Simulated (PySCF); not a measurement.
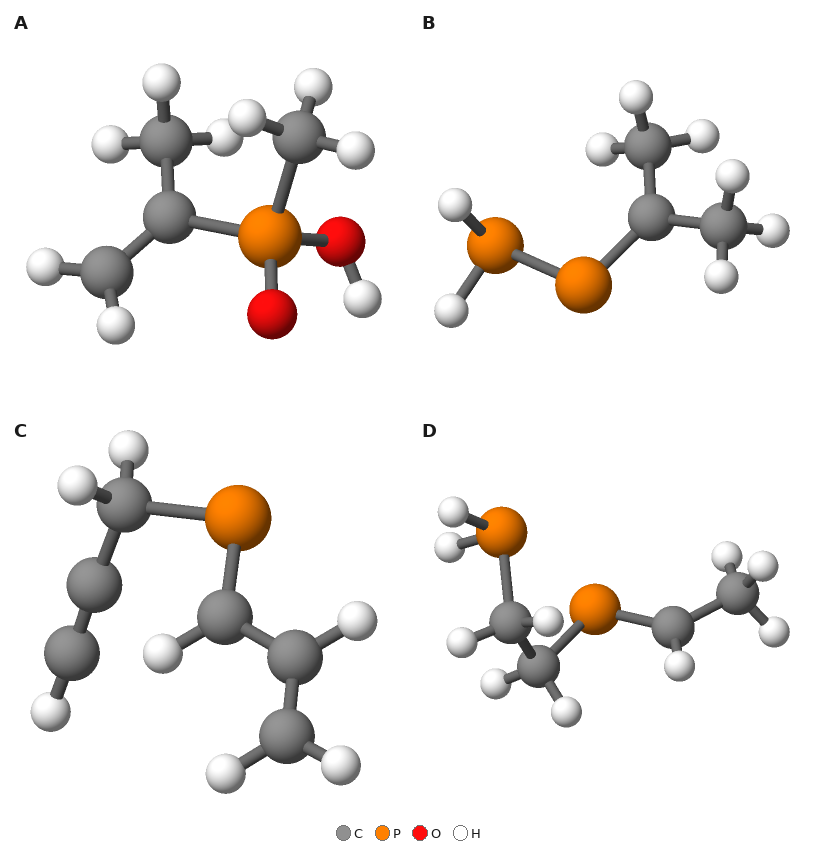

(Drawn from a calculation with PySCF.)

```xyz
16
charge 0, multiplicity 1
C     2.9763    0.3022    0.1444
C     1.6241   -0.2269    0.4743
P     0.4439   -0.4998   -0.6805
C    -0.9715   -1.1016    0.3796
C    -1.8627    0.1020    0.6759
P    -1.7709    1.2487   -0.7854
H     3.0777    0.4767   -0.9242
H     3.7508   -0.3972    0.4637
H     3.1533    1.2431    0.6686
H     1.4492   -0.4584    1.5189
H    -1.5316   -1.8415   -0.2007
H    -0.6145   -1.5852    1.2914
H    -2.8932   -0.1907    0.8935
H    -1.4742    0.6535    1.5387
H    -2.9775    1.9103   -0.5220
H    -2.3867    0.3736   -1.6801
```

Which panel shows the molecule in this file?

D. The file holds C4H10P2, `C/C=P/CCP`.

Cost: 4 timed runs behind this (inputs of 13 to 16 atoms) took 65 s to 2.2 min of wall time each, on one thread (processor not recorded).
